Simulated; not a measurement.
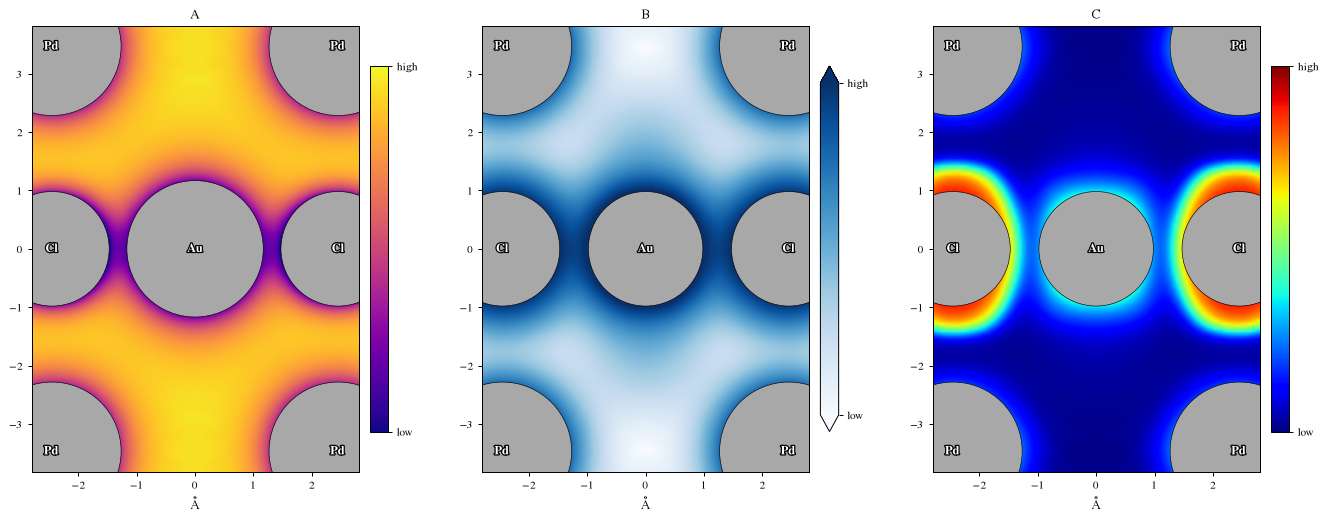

PdAuCl3: 3 fields on the (101̄) plane of the conventional cell, with unlabelled colour scales. Grey discs cover the atomic cores.

Space group Pm-3m; a cell that goes back to a database of computed crystals (as listed there, or changed since), not necessarily the ambient phase; started from the KZnF3-221 prototype, which need not be the ambient phase.

Theory: DFT, r2SCAN+rVV10, plane waves, PAW.

```
Pd Au Cl
1.0
     4.90294    0.00000    0.00000
     0.00000    4.90294    0.00000
     0.00000    0.00000    4.90294
Pd Au Cl
1 1 3
Direct
  0.00000 0.00000 0.00000
  0.50000 0.50000 0.50000
  0.00000 0.50000 0.50000
  0.50000 0.00000 0.50000
  0.50000 0.50000 0.00000
```

**Which field does each panel show? The fields are: electron localisation function, electrostatic potential energy of an electron and valence pseudo-density.**

Panel A: electrostatic potential energy of an electron (low next to the atoms, rising into the space between them). Panel B: valence pseudo-density. Panel C: electron localisation function. From the grid: Au–Cl (2.45 Å): ρ at the midpoint is about 0.52 e/Å³; the ELF peaks at about 0.80 in the valence shell of Cl, 0.7 Å from its nucleus, and drops to about 0.25 between the two atoms. Pd–Cl (3.47 Å): the density is about 0.06 e/Å³ at the midpoint; the ELF is about 0.05 at the midpoint: no shared electron pair shows on this line.

Run time: the r2SCAN+rVV10 single point behind this (5 atoms in its input) took 17 s on 2 threads of Intel Xeon Platinum 8259CL (Skylake/Cascade Lake), with a peak memory of 0.79 GiB. Command: `dft run input.yaml --threads 2 --pin off --max-ram 2211MiB --backend cpu --events-out ev --progress --plain --runs-dir out`. The host was shared, and the program was a development build.
